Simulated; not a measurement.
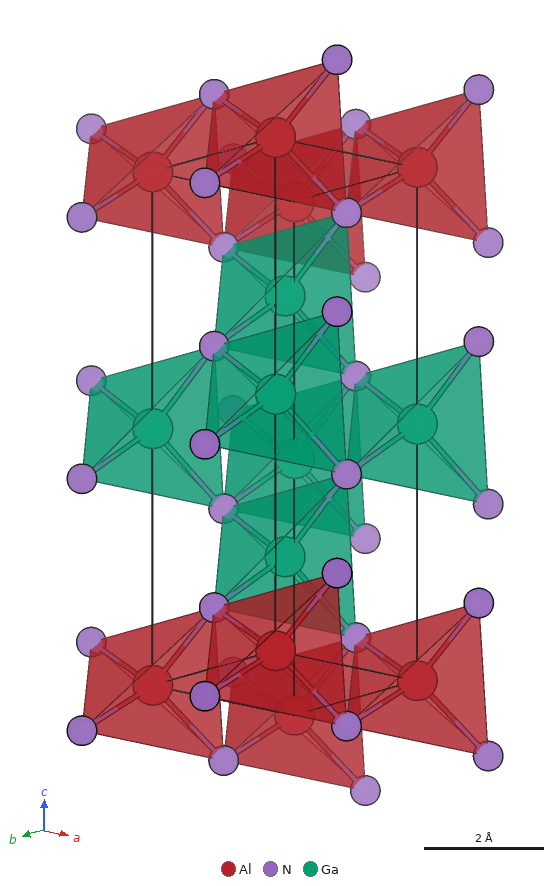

Structure drawing (polyhedral), viewed from a general direction. Atoms at the boundary of the conventional unit cell (the box) are drawn once for each face, edge or corner they touch. Some atoms of the next cells are drawn as well.

AlGa$_{3}$N$_{4}$, space group P-4m2 (No. 115), a = 3.16 Å, b = 3.16 Å, c = 8.92 Å, α = 90.00°, β = 90.00°, γ = 90.00°.

Computational set-up: unnamed code, difference of finished runs, DFT, PBE, plane waves, PAW, an energy cutoff of 420 eV.

Does it come out as a metal, or with a gap?

Answer. A semiconductor at this level, with a gap of 2.25 eV.

Provenance: a structure type filled with these elements by a generator (whether the compound takes this form wasn't checked). Earlier steps of the study, as a rule a relaxation of our own, may have changed the cell and positions, so they can lie some per cent off the listed ones. It went into a calculation with the program.
